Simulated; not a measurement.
## F-CC-F chair monolayer: gap against applied field, fitted and tested on a withheld row

System: F-CC-F chair monolayer, 2 F and 2 C in the cell. Cell as run: a = 2.554, b = 2.554, c = 21.198 Å, angles 90.0, 90.0, 120.0°, 4 atoms. From the study “F-CC-F chair monolayer in a perpendicular field”.

Method: plane-wave DFT, LDA, built-in PAW; response to a field along the normal, atoms held. Semilocal functionals give gaps that are too small, and excitons are not included.

The smaller of the gaps on the path and on the k-mesh, counted as 0 under 0.03 eV; in a wide-gap layer a fall can come from a state in the tilted vacuum.

Computed values, one withheld:

| applied field (V/Å) | gap (eV) |
| --- | --- |
| -0.05 | 3.0630 |
| 0 | 3.0631 |
| 0.05 | 3.0630 |
| 0.1 | 3.0627 |
| 0.2 | ? |
| 0.3 | 3.0600 |

Q: Fit the rows given and predict the gap at applied field = 0.2 V/Å.

**Law.** A field shifts band edges to first order where they sit on different layers and to second order through mixing, so the gap is fitted as a parabola in the field. In symbols, E_g = c0 + c1 F + c2 F², with gap in eV.

**Fit.** Least squares on 5 rows gives c0 = 3.06308, c1 = -2.8269e-4 and c2 = -0.033335.

| applied field (V/Å) | computed | fit | computed − fit |
| --- | --- | --- | --- |
| -0.05 | 3.0630 | 3.06301 | -0.00001 |
| 0 | 3.0631 | 3.06308 | 0.00002 |
| 0.05 | 3.0630 | 3.06298 | 0.00002 |
| 0.1 | 3.0627 | 3.06272 | -0.00002 |
| 0.3 | 3.0600 | 3.06000 | 0.00000 |

The linear term is -2.8e-4 eV per V/Å and the quadratic one -0.0333 eV per (V/Å)².

**Prediction.** At applied field = 0.2 V/Å the law predicts 3.06169 eV. The computed value is 3.0617 eV, within one unit of its last digit of the prediction. The row lies between fitted rows, so this is an interpolation. The miss is of the size of the rounding of the printed values.

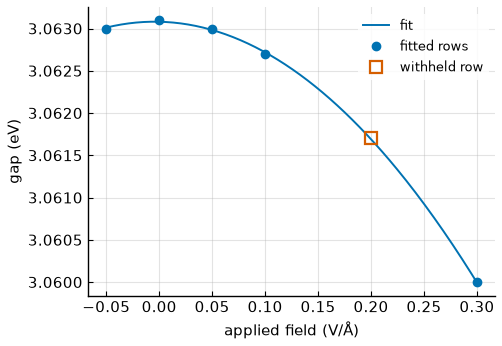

The rows, the fitted law and the withheld row.

Wall times in the study that this comes from, which may hold more runs than are used here (LDA, CF, 4 atoms, k-mesh 24×24×1, cutoff 420 eV), all on 2 threads of AMD EPYC 9R45 (Zen 5), shared host:

| run | runs | wall time |
| --- | --- | --- |
| SCF, bands and DOS | 2 | 23 to 25 s each |
| SCF and bands | 4 | 6.8 to 7.9 s each |

[Hosts, paths, dates, database ids (printed as entryN), source tags and the programs' standing remarks are cut or masked in the printed files.]

[Maps of the electrostatic potential energy from the program leave out the sawtooth potential of an applied field or a dipole correction, so their vacuum need not be flat; planar profiles and work functions include it.]
